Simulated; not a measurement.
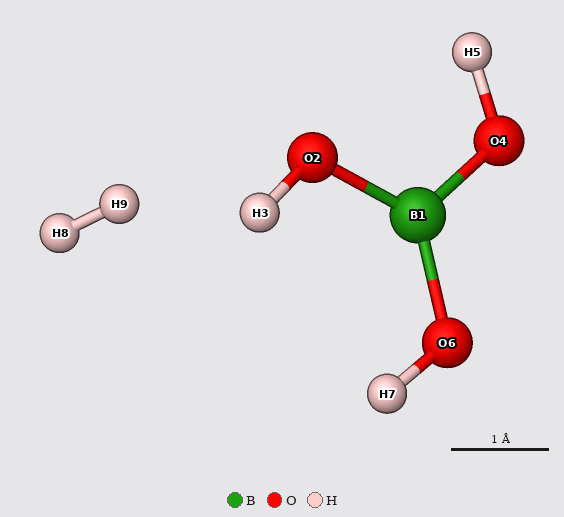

Figure 1. The starting structure (ball-and-stick view, seen at a tilt; atoms are numbered from 1 in the order of the input).

Nudged elastic band of BH5O3 (part 1 of 2)

System: BH5O3.
Method: RKS B3LYP-D4/def2-SVP.

The run did not end well. It belongs to a series of runs on one base structure; here: band between the two ends.

## Input
```yaml
crystal:
  periodic: [false, false, false]
  atoms:
    - { symbol: B, position_ang: [-0.03528, -0.706748, -0.189869] }
    - { symbol: O, position_ang: [0.141481, -0.375126, 1.138627] }
    - { symbol: H, position_ang: [-0.664241, -0.206824, 1.638485] }
    - { symbol: O, position_ang: [1.064828, -1.011761, -0.930411] }
    - { symbol: H, position_ang: [1.87059, -0.968903, -0.40218] }
    - { symbol: O, position_ang: [-1.243964, -0.752593, -0.827485] }
    - { symbol: H, position_ang: [-2.002071, -0.505934, -0.28912] }
    - { symbol: H, position_ang: [-0.175189, 2.867024, 1.412903] }
    - { symbol: H, position_ang: [0.045646, 2.143066, 1.328253] }
basis:
  gaussian: { orbitals: def2-SVP }
hamiltonian:
  xc: b3lyp
  dispersion: d4
neb:
  order_check: false
  images: 7
  f_tol: 0.03
  max_iterations: 60
  final_atoms:
    - { symbol: B, position_ang: [0.03164872, 0.39334178, -0.54983515] }
    - { symbol: O, position_ang: [-0.16551024, 0.12422647, 2.32074587] }
    - { symbol: H, position_ang: [-0.93545343, 0.14142426, 1.73260103] }
    - { symbol: O, position_ang: [1.18471723, -0.24715262, -0.86177785] }
    - { symbol: H, position_ang: [1.14175451, -1.21206151, -0.8705913] }
    - { symbol: O, position_ang: [-1.18999272, -0.20376727, -0.3718062] }
    - { symbol: H, position_ang: [-1.19070408, -1.16736253, -0.45242987] }
    - { symbol: H, position_ang: [0.06101519, 1.59387593, -0.47423939] }
    - { symbol: H, position_ang: [0.06432481, 1.05967649, 2.40653587] }
  initial_path:
    images:
      - { positions_ang: [[-0.03528, -0.706748, -0.189869], [0.141481, -0.375126, 1.138627], [-0.664241, -0.206824, 1.638485], [1.064828, -1.011761, -0.930411], [1.87059, -0.968903, -0.40218], [-1.243964, -0.752593, -0.827485], [-2.002071, -0.505934, -0.28912], [-0.175189, 2.867024, 1.412903], [0.045646, 2.143066, 1.328253]] }
      - { positions_ang: [[-0.0261282, -0.53850254, -0.14040167], [0.10363767, -0.24483779, 1.29365948], [-0.72946167, -0.17716989, 1.75782028], [1.10531906, -0.7890383, -0.86878912], [1.78171853, -0.99848842, -0.4862731], [-1.23676036, -0.58711996, -0.7962814], [-1.93585157, -0.60577813, -0.32002984], [-0.11049447, 2.50484394, 1.14259934], [0.04982101, 1.91829209, 1.29689905]] }
      - { positions_ang: [[-0.01697639, -0.37025708, -0.09093434], [0.06579435, -0.11454959, 1.44869195], [-0.79468234, -0.14751579, 1.87715555], [1.14581012, -0.5663156, -0.80716725], [1.69284706, -1.02807383, -0.5703662], [-1.22955673, -0.42164692, -0.76507781], [-1.86963214, -0.70562226, -0.35093968], [-0.04579994, 2.14266388, 0.87229567], [0.05399602, 1.69351818, 1.2655451]] }
      - { positions_ang: [[-0.00782459, -0.20201162, -0.04146701], [0.02795102, 0.01573862, 1.60372443], [-0.859903, -0.11786168, 1.99649083], [1.18630118, -0.3435929, -0.74554537], [1.60397558, -1.05765925, -0.6544593], [-1.22235309, -0.25617388, -0.73387421], [-1.80341271, -0.80546639, -0.38184952], [0.01889458, 1.78048382, 0.60199201], [0.05817103, 1.46874427, 1.23419115]] }
      - { positions_ang: [[0.00132721, -0.03376617, 0.00800032], [-0.00989231, 0.14602683, 1.7587569], [-0.92512367, -0.08820757, 2.1158261], [1.22679224, -0.1208702, -0.68392349], [1.51510411, -1.08724466, -0.7385524], [-1.21514945, -0.09070084, -0.70267062], [-1.73719328, -0.90531052, -0.41275936], [0.08358911, 1.41830377, 0.33168835], [0.06234604, 1.24397036, 1.2028372]] }
      - { positions_ang: [[0.00890759, 0.07301082, -0.13145854], [-0.04879679, 0.14057674, 1.89925415], [-0.92770611, -0.03079961, 2.02001983], [1.21627348, -0.15244081, -0.72838708], [1.42176671, -1.11844887, -0.77156213], [-1.20886027, -0.11896744, -0.61995451], [-1.60057098, -0.97082352, -0.42267699], [0.07794563, 1.46219681, 0.13020641], [0.06284073, 1.19789689, 1.50376187]] }
      - { positions_ang: [[0.01648797, 0.17978781, -0.27091741], [-0.08770127, 0.13512665, 2.03975139], [-0.93028855, 0.02660834, 1.92421357], [1.20575473, -0.18401141, -0.77285067], [1.32842931, -1.14965308, -0.80457185], [-1.20257109, -0.14723405, -0.53723841], [-1.46394868, -1.03633652, -0.43259462], [0.07230215, 1.50608985, -0.07127552], [0.06333543, 1.15182342, 1.80468653]] }
      - { positions_ang: [[0.02406835, 0.28656479, -0.41037628], [-0.12660576, 0.12967656, 2.18024863], [-0.93287099, 0.0840163, 1.8284073], [1.19523598, -0.21558202, -0.81731426], [1.23509191, -1.1808573, -0.83758158], [-1.19628191, -0.17550066, -0.45452231], [-1.32732638, -1.10184952, -0.44251225], [0.06665867, 1.54998289, -0.27275746], [0.06383012, 1.10574996, 2.1056112]] }
      - { positions_ang: [[0.03164872, 0.39334178, -0.54983515], [-0.16551024, 0.12422647, 2.32074587], [-0.93545343, 0.14142426, 1.73260103], [1.18471723, -0.24715262, -0.86177785], [1.14175451, -1.21206151, -0.8705913], [-1.18999272, -0.20376727, -0.3718062], [-1.19070408, -1.16736253, -0.45242987], [0.06101519, 1.59387593, -0.47423939], [0.06432481, 1.05967649, 2.40653587]] }
```

Launched with:
```bash
dft run input.yaml --threads 1 --pin off --max-ram 2048MiB --backend cpu --events-out ev --progress --plain --runs-dir out
```

## What the program printed
```
Engine: dft, aarch64-unknown-linux-gnu
Functional definition: B3LYP
  parameter a0 = 0.2
  parameter ax = 0.72
  parameter ac = 0.81
  exchange = (1 - a0 - ax)*slater_x + ax*b88_x + a0*exact_x
  correlation = (1 - ac)*vwn_rpa_c + ac*lyp_c
855 factors; integrals over basis functions are off by at most 3.1e-4 eV
mean field evaluation 1: about -6887.9414 eV, gradient 7.5e1 eV
mean field evaluation 2: about -6878.2731 eV, gradient 1.1e2 eV
mean field evaluation 4: about -6897.3153 eV, gradient 2.6e0 eV
mean field evaluation 8: about -6897.3621 eV, gradient 3.0e-2 eV
mean field -6897.36214726 eV, -253.4733837120 hartree, gradient 5.2e-5 eV, S^2 0.000000; 0 other end points of the search recorded, 0 dependent functions left out
the calculation of the forces begins
reference -6897.36236203 eV, -253.4733916043 hartree; 17, 17 occupied and 64, 64 virtual orbitals, 855 factors
857 factors; integrals over basis functions are off by at most 1.3e-3 eV
mean field evaluation 16: about -6875.7908 eV, gradient 1.1e2 eV
mean field -6896.41790767 eV, -253.4386835471 hartree, gradient 6.7e-5 eV, S^2 0.000000; 0 other end points of the search recorded, 0 dependent functions left out
[... from here on the field's lines of each further geometry are left out, up to the last ...]
NEB iter   1: max|band force component| = 1.902e1 eV/Å  barrier→ = 4.5936 eV  barrier← = 3.6443 eV  Δτ_max = 0.2000 Å  (219 SCF iters)
NEB iter   2: max|band force component| = 2.339e0 eV/Å  barrier→ = 2.6568 eV  barrier← = 1.7075 eV  Δτ_max = 0.1931 Å  (233 SCF iters)
NEB iter   3: max|band force component| = 1.897e0 eV/Å  barrier→ = 2.3115 eV  barrier← = 1.3622 eV  Δτ_max = 0.1989 Å  (209 SCF iters)
NEB iter   4: max|band force component| = 3.133e0 eV/Å  barrier→ = 2.1653 eV  barrier← = 1.2160 eV  Δτ_max = 0.1003 Å  (205 SCF iters)
NEB iter   5: max|band force component| = 1.607e0 eV/Å  barrier→ = 2.0473 eV  barrier← = 1.0980 eV  Δτ_max = 0.1001 Å  (200 SCF iters)
NEB iter   6: max|band force component| = 1.486e0 eV/Å  barrier→ = 1.8800 eV  barrier← = 0.9307 eV  Δτ_max = 0.1008 Å  (203 SCF iters)
NEB iter   7: max|band force component| = 7.159e-1 eV/Å  barrier→ = 1.6722 eV  barrier← = 0.7229 eV  Δτ_max = 0.1974 Å  (205 SCF iters)
NEB iter   8: max|band force component| = 1.261e0 eV/Å  barrier→ = 1.4328 eV  barrier← = 0.4834 eV  Δτ_max = 0.1994 Å  (205 SCF iters)
NEB iter   9: max|band force component| = 1.345e0 eV/Å  barrier→ = 1.3026 eV  barrier← = 0.3532 eV  Δτ_max = 0.1012 Å  (204 SCF iters)
NEB iter  10: max|band force component| = 6.901e-1 eV/Å  barrier→ = 1.3117 eV  barrier← = 0.3624 eV  Δτ_max = 0.1002 Å  (200 SCF iters)
NEB iter  11: max|band force component| = 6.917e-1 eV/Å  barrier→ = 1.2712 eV  barrier← = 0.3219 eV  Δτ_max = 0.1002 Å  (203 SCF iters)
NEB iter  12: max|band force component| = 4.844e-1 eV/Å  barrier→ = 1.1867 eV  barrier← = 0.2374 eV  CI = image 5  Δτ_max = 0.2000 Å  (198 SCF iters)
NEB iter  13: max|band force component| = 9.513e-1 eV/Å  barrier→ = 1.3975 eV  barrier← = 0.4482 eV  CI = image 5  Δτ_max = 0.1009 Å  (205 SCF iters)
NEB iter  14: max|band force component| = 1.934e0 eV/Å  barrier→ = 1.7059 eV  barrier← = 0.7566 eV  CI = image 5  Δτ_max = 0.2000 Å  (202 SCF iters)
NEB iter  15: max|band force component| = 3.337e0 eV/Å  barrier→ = 2.3214 eV  barrier← = 1.3721 eV  CI = image 5  Δτ_max = 0.2000 Å  (204 SCF iters)
NEB iter  16: max|band force component| = 3.038e0 eV/Å  barrier→ = 2.7938 eV  barrier← = 1.8445 eV  CI = image 5  Δτ_max = 0.1014 Å  (206 SCF iters)
NEB iter  17: max|band force component| = 1.194e0 eV/Å  barrier→ = 2.4018 eV  barrier← = 1.4525 eV  CI = image 5  Δτ_max = 0.1014 Å  (198 SCF iters)
NEB iter  18: max|band force component| = 7.069e-1 eV/Å  barrier→ = 2.3327 eV  barrier← = 1.3834 eV  CI = image 5  Δτ_max = 0.2000 Å  (202 SCF iters)
NEB iter  19: max|band force component| = 5.128e-1 eV/Å  barrier→ = 2.2873 eV  barrier← = 1.3380 eV  CI = image 5  Δτ_max = 0.2000 Å  (195 SCF iters)
NEB iter  20: max|band force component| = 4.604e-1 eV/Å  barrier→ = 2.2760 eV  barrier← = 1.3266 eV  CI = image 5  Δτ_max = 0.2000 Å  (198 SCF iters)
NEB iter  21: max|band force component| = 5.074e-1 eV/Å  barrier→ = 2.2733 eV  barrier← = 1.3240 eV  CI = image 5  Δτ_max = 0.1023 Å  (200 SCF iters)
NEB iter  22: max|band force component| = 6.461e-1 eV/Å  barrier→ = 2.2680 eV  barrier← = 1.3186 eV  CI = image 5  Δτ_max = 0.0502 Å  (201 SCF iters)
NEB iter  23: max|band force component| = 5.280e-1 eV/Å  barrier→ = 2.2673 eV  barrier← = 1.3180 eV  CI = image 5  Δτ_max = 0.0503 Å  (206 SCF iters)
NEB iter  24: max|band force component| = 2.895e-1 eV/Å  barrier→ = 2.2658 eV  barrier← = 1.3165 eV  CI = image 5  Δτ_max = 0.0502 Å  (203 SCF iters)
NEB iter  25: max|band force component| = 1.536e-1 eV/Å  barrier→ = 2.2641 eV  barrier← = 1.3148 eV  CI = image 5  Δτ_max = 0.0501 Å  (209 SCF iters)
NEB iter  26: max|band force component| = 9.118e-2 eV/Å  barrier→ = 2.2624 eV  barrier← = 1.3131 eV  CI = image 5  Δτ_max = 0.0998 Å  (209 SCF iters)
NEB iter  27: max|band force component| = 1.527e-1 eV/Å  barrier→ = 2.2606 eV  barrier← = 1.3113 eV  CI = image 5  Δτ_max = 0.0501 Å  (201 SCF iters)
NEB iter  28: max|band force component| = 2.915e-1 eV/Å  barrier→ = 2.2575 eV  barrier← = 1.3082 eV  CI = image 5  Δτ_max = 0.0251 Å  (200 SCF iters)
NEB iter  29: max|band force component| = 8.839e-2 eV/Å  barrier→ = 2.2558 eV  barrier← = 1.3065 eV  CI = image 5  Δτ_max = 0.0499 Å  (204 SCF iters)
NEB iter  30: max|band force component| = 1.023e-1 eV/Å  barrier→ = 2.2531 eV  barrier← = 1.3037 eV  CI = image 5  Δτ_max = 0.0250 Å  (195 SCF iters)
NEB iter  31: max|band force component| = 7.652e-2 eV/Å  barrier→ = 2.2517 eV  barrier← = 1.3024 eV  CI = image 5  Δτ_max = 0.0251 Å  (204 SCF iters)
NEB iter  32: max|band force component| = 7.877e-2 eV/Å  barrier→ = 2.2506 eV  barrier← = 1.3013 eV  CI = image 5  Δτ_max = 0.0501 Å  (203 SCF iters)
NEB iter  33: max|band force component| = 7.947e-2 eV/Å  barrier→ = 2.2500 eV  barrier← = 1.3007 eV  CI = image 5  Δτ_max = 0.1002 Å  (199 SCF iters)
NEB iter  34: max|band force component| = 1.114e-1 eV/Å  barrier→ = 2.2498 eV  barrier← = 1.3005 eV  CI = image 5  Δτ_max = 0.1002 Å  (177 SCF iters)
NEB iter  35: max|band force component| = 2.694e-1 eV/Å  barrier→ = 2.2498 eV  barrier← = 1.3005 eV  CI = image 5  Δτ_max = 0.0499 Å  (175 SCF iters)
NEB iter  36: max|band force component| = 3.248e-1 eV/Å  barrier→ = 2.2498 eV  barrier← = 1.3005 eV  CI = image 5  Δτ_max = 0.0250 Å  (181 SCF iters)
NEB iter  37: max|band force component| = 1.481e-1 eV/Å  barrier→ = 2.2498 eV  barrier← = 1.3005 eV  CI = image 5  Δτ_max = 0.0501 Å  (167 SCF iters)
NEB iter  38: max|band force component| = 1.619e-1 eV/Å  barrier→ = 2.2498 eV  barrier← = 1.3005 eV  CI = image 5  Δτ_max = 0.1002 Å  (165 SCF iters)
NEB iter  39: max|band force component| = 1.621e-1 eV/Å  barrier→ = 2.2498 eV  barrier← = 1.3005 eV  CI = image 5  Δτ_max = 0.0999 Å  (157 SCF iters)
NEB iter  40: max|band force component| = 1.714e-1 eV/Å  barrier→ = 2.2498 eV  barrier← = 1.3005 eV  CI = image 5  Δτ_max = 0.1001 Å  (154 SCF iters)
NEB iter  41: max|band force component| = 1.969e-1 eV/Å  barrier→ = 2.2498 eV  barrier← = 1.3005 eV  CI = image 5  Δτ_max = 0.0998 Å  (163 SCF iters)
NEB iter  42: max|band force component| = 1.994e-1 eV/Å  barrier→ = 2.2498 eV  barrier← = 1.3005 eV  CI = image 5  Δτ_max = 0.1002 Å  (158 SCF iters)
NEB iter  43: max|band force component| = 1.835e-1 eV/Å  barrier→ = 2.2498 eV  barrier← = 1.3005 eV  CI = image 5  Δτ_max = 0.2000 Å  (150 SCF iters)
NEB iter  44: max|band force component| = 4.422e-1 eV/Å  barrier→ = 2.2498 eV  barrier← = 1.3005 eV  CI = image 5  Δτ_max = 0.0988 Å  (155 SCF iters)
NEB iter  45: max|band force component| = 3.992e-1 eV/Å  barrier→ = 2.2498 eV  barrier← = 1.3005 eV  CI = image 5  Δτ_max = 0.0508 Å  (149 SCF iters)
NEB iter  46: max|band force component| = 4.748e-1 eV/Å  barrier→ = 2.2498 eV  barrier← = 1.3005 eV  CI = image 5  Δτ_max = 0.0249 Å  (147 SCF iters)
NEB iter  47: max|band force component| = 1.869e-1 eV/Å  barrier→ = 2.2498 eV  barrier← = 1.3005 eV  CI = image 5  Δτ_max = 0.0496 Å  (146 SCF iters)
NEB iter  48: max|band force component| = 3.580e-1 eV/Å  barrier→ = 2.2498 eV  barrier← = 1.3005 eV  CI = image 5  Δτ_max = 0.0248 Å  (146 SCF iters)
NEB iter  49: max|band force component| = 1.119e-1 eV/Å  barrier→ = 2.2498 eV  barrier← = 1.3005 eV  CI = image 5  Δτ_max = 0.0496 Å  (145 SCF iters)
NEB iter  50: max|band force component| = 1.283e-1 eV/Å  barrier→ = 2.2498 eV  barrier← = 1.3005 eV  CI = image 5  Δτ_max = 0.1003 Å  (145 SCF iters)
NEB iter  51: max|band force component| = 6.072e-1 eV/Å  barrier→ = 2.2498 eV  barrier← = 1.3005 eV  CI = image 5  Δτ_max = 0.0423 Å  (141 SCF iters)
NEB iter  52: max|band force component| = 1.220e-1 eV/Å  barrier→ = 2.2498 eV  barrier← = 1.3005 eV  CI = image 5  Δτ_max = 0.0987 Å  (145 SCF iters)
NEB iter  53: max|band force component| = 1.418e-1 eV/Å  barrier→ = 2.2498 eV  barrier← = 1.3005 eV  CI = image 5  Δτ_max = 0.0497 Å  (141 SCF iters)
NEB iter  54: max|band force component| = 1.236e-1 eV/Å  barrier→ = 2.2498 eV  barrier← = 1.3005 eV  CI = image 5  Δτ_max = 0.0497 Å  (145 SCF iters)
NEB iter  55: max|band force component| = 8.589e-2 eV/Å  barrier→ = 2.2498 eV  barrier← = 1.3005 eV  CI = image 5  Δτ_max = 0.0497 Å  (144 SCF iters)
NEB iter  56: max|band force component| = 5.515e-2 eV/Å  barrier→ = 2.2498 eV  barrier← = 1.3005 eV  CI = image 5  Δτ_max = 0.0497 Å  (145 SCF iters)
NEB iter  57: max|band force component| = 3.882e-2 eV/Å  barrier→ = 2.2498 eV  barrier← = 1.3005 eV  CI = image 5  Δτ_max = 0.0497 Å  (143 SCF iters)
NEB iter  58: max|band force component| = 4.665e-2 eV/Å  barrier→ = 2.2498 eV  barrier← = 1.3005 eV  CI = image 5  Δτ_max = 0.0497 Å  (141 SCF iters)
NEB iter  59: max|band force component| = 1.367e-1 eV/Å  barrier→ = 2.2498 eV  barrier← = 1.3005 eV  CI = image 5  Δτ_max = 0.0250 Å  (140 SCF iters)
the calculation of the forces begins
reference -6896.72723960 eV, -253.4500512855 hartree; 17, 17 occupied and 64, 64 virtual orbitals, 855 factors
these checks for a lower state are left out or cut short: starts, cluster_reference, orbital_swaps, neighbouring_geometries, increment
853 factors; integrals over basis functions are off by at most 9.7e-4 eV
mean field -6896.33835244 eV, -253.4357599462 hartree, gradient 6.6e-6 eV, S^2 0.000000; 0 other end points of the search recorded, 0 dependent functions left out
the calculation of the forces begins
reference -6896.33856964 eV, -253.4357679283 hartree; 17, 17 occupied and 64, 64 virtual orbitals, 853 factors
NEB iter  60: max|band force component| = 1.969e-1 eV/Å  barrier→ = 2.2498 eV  barrier← = 1.3005 eV  CI = image 5  Δτ_max = 0.0124 Å  (141 SCF iters)
```

The B3LYP-D4/def2-SVP path search behind this (9 atoms in its input) lasted 17 min of wall time on one thread of Arm Neoverse V1, with a peak memory of 0.16 GiB. The host was shared with other jobs. The program was a development build.
